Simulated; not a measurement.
**Ligand exchange: how K changes with temperature for SbH2(CH3) + CBr3Cl ⇌ SbH2Cl + C2H3Br3**

Gas-phase species: SbH2(CH3), singlet; CBr3Cl (tribromochloromethane) `ClC(Br)(Br)Br`, singlet; SbH2Cl `[Cl][SbH2]`, singlet; C2H3Br3 (1,1,1-tribromoethane) `CC(Br)(Br)Br`, singlet. The partners trade CH3 for Cl: Sb–CH3 and C–Cl bonds give way to Sb–Cl and C–CH3.

The electronic reaction energy at CCSD(T)/def2-TZVPP is -154.8 kJ/mol. Shapes: PBE0-D4/def2-TZVP. Programs: an electronic-structure code. Enthalpy and entropy come from rigid-rotor, harmonic-oscillator sums on unscaled PBE0-D4/def2-TZVP wavenumbers, ideal gases at 1 bar. Symmetry numbers: SbH2(CH3) 1, CBr3Cl 3, SbH2Cl 1, C2H3Br3 3. R = 8.3145 J/(mol K).

| T (K) | ΔH (kJ/mol) | ΔS (J/(mol K)) |
| --- | --- | --- |
| 600 | -150.8 | -12.0 |
| 800 | ? | ? |
| 1000 | -152.2 | -13.8 |

Work out ln K at 600 and 1000 K, and from these estimate it at 800 K.


1. 600 K: ΔG = -150.8 − 600 × (-12.0)/1000 = -143.6 kJ/mol; ln K = −ΔG/RT = +28.79.
2. 1000 K: ΔG = -152.2 − 1000 × (-13.8)/1000 = -138.4 kJ/mol; ln K = −ΔG/RT = +16.65.
3. Slope against 1000/T: (+16.65 − (+28.79))/(1.0000 − 1.6667) = +18.21, that is −ΔH/R with ΔH near -151 kJ/mol.
4. 800 K: ln K = +28.79 + (+18.21) × (1.2500 − 1.6667) = +21.20.

The full sums give ΔH = -151.6 kJ/mol, ΔS = -13.2 J/(mol K), ΔG = -141.0 kJ/mol and ln K = +21.20 at 800 K, so the line is off by 0.00 in ln K; without rounding the miss is -0.01, from the change of ΔH with temperature. The products are favoured over this whole range. An error of 10 kJ/mol in the energy moves ln K by 1.5 at 800 K. Soft modes are treated as harmonic, which can err either way at these temperatures; the lowest are those of SbH2(CH3) (151 cm⁻¹), CBr3Cl (141 cm⁻¹), C2H3Br3 (150 cm⁻¹). Other reactions of these species are left aside. For atoms past krypton def2 sets carry core potentials with scalar relativity. Relativity is left out for Br. Outer-core shells of Br, Sb are correlated, in sets that cover them unevenly.

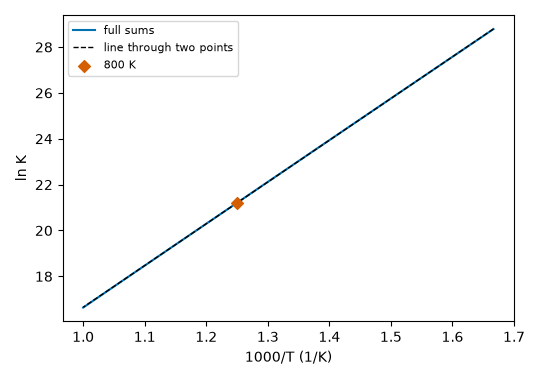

The van 't Hoff plot.

Wall time of the runs with 4 to 8 atoms in the input: CCSD(T)/def2-TZVPP single point (4 runs), 4.5 to 18 s each on 2 threads, plus one NVIDIA H100 GPU for 2 of the runs; PBE0-D4/def2-TZVP vibrational analysis (4 runs), 16 to 96 s each on 2 threads, plus one NVIDIA H100 GPU for 2 of the runs. They ran on 2 threads of AMD EPYC 7R13 (where recorded), plus one NVIDIA H100 GPU for 4 of the runs. Launch command of the longest: `dft run in.yaml --threads 2 --pin off --events-out ev --progress --plain --max-ram 32768MiB --backend cuda --devices 0, --max-vram 18GiB`. This isn't a like-for-like benchmark. Some hosts and some GPUs were shared with other jobs. The program was a development build.
